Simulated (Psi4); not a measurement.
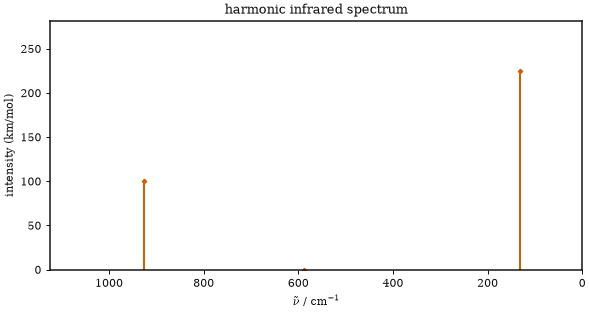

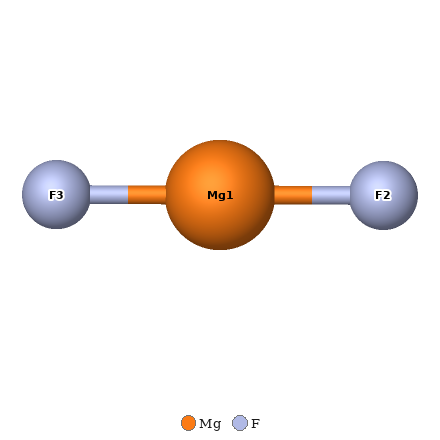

Infrared spectrum of MgF₂, SMILES [F][Mg][F], singlet. Unscaled harmonic wavenumbers and double-harmonic intensities, B3LYP/6-31G(d) (dispersion D4) with Psi4, at a geometry relaxed at this level, isolated molecule. Modes within 2 cm⁻¹ of each other count as one line, with their intensities summed.

List the modes.

| cm⁻¹ | km/mol |
| --- | --- |
| 132.1 (×2) | 224.9 |
| 587.2 | 0.0 |
| 925.5 | 99.7 |

Known limits of this run: double-zeta basis.

Time and hardware: the Psi4 run behind this (3 atoms in its input) took 24 s (wall time) on one thread of AMD EPYC 7B13 (Zen 3). Launch command: `psi4 -n 1 input.in input.out`. The host was shared with other jobs.
